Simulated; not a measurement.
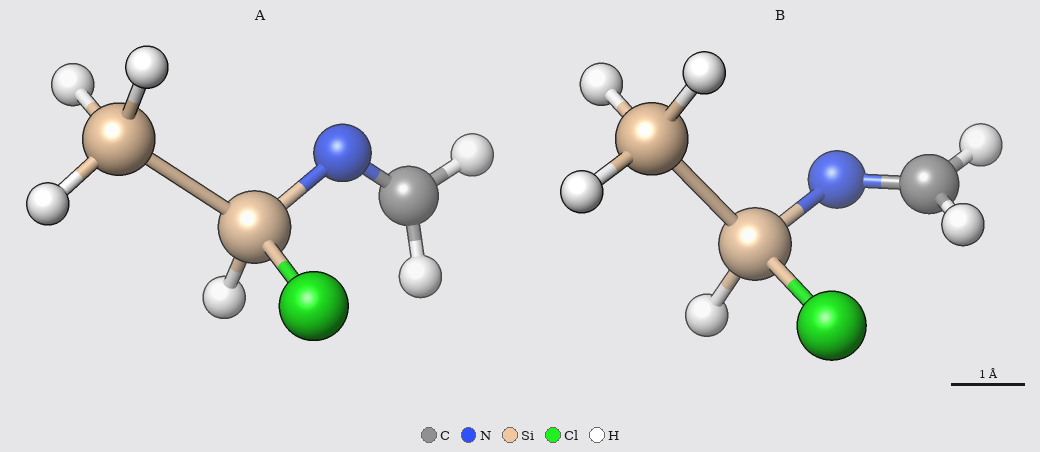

Two geometries of CH$_{6}$ClNSi$_{2}$, drawn at one scale. One is the start of a relaxation, the other its converged end. The picture is a ball-and-stick view, seen from a free direction.

Level of theory: RKS r2SCAN-D4/STO-3G. Set-up: no spin polarisation; force threshold 0.02 eV/Å; at most 40 steps.

Which of the two is the end point?

Structure B is the relaxed one. The run prepares the start of a later molecular dynamics calculation, from a guessed geometry. The largest move after the best rigid fit is that of an H atom, 1.36 Å. Largest moves by element: H 1.36 Å, N 0.80 Å, Si 0.43 Å, Cl 0.42 Å, C 0.26 Å. Near-neighbour distances that change, for instance: Si–Si 2.390 → 2.266 Å, H–Si 1.546 → 1.446 Å, C–N 1.221 → 1.303 Å, N–Si 1.739 → 1.809 Å. Bond angles that change, for instance: H–C–H 110.6° → 115.0°, N–Si–H 109.3° → 105.8°, N–Si–Si 113.2° → 110.2°. Among other motions, groups turn about N–Si by about 70°. After 15 accepted moves (18 points after the start) the energy has fallen by 21.6 kcal/mol. Largest force component: 6.9 eV/Å at the start, 0.012 eV/Å at the end. The line search rejected the trial steps at points 2, 12, 13 of the run, counted from 0. The run took 61 s on 1 thread of Intel(R) Xeon(R) Processor @ 2.70GHz, with other jobs on the host, peak memory 0.16 GiB.

Limits of the set-up: STO-3G is a minimal basis, so the numbers are rough.
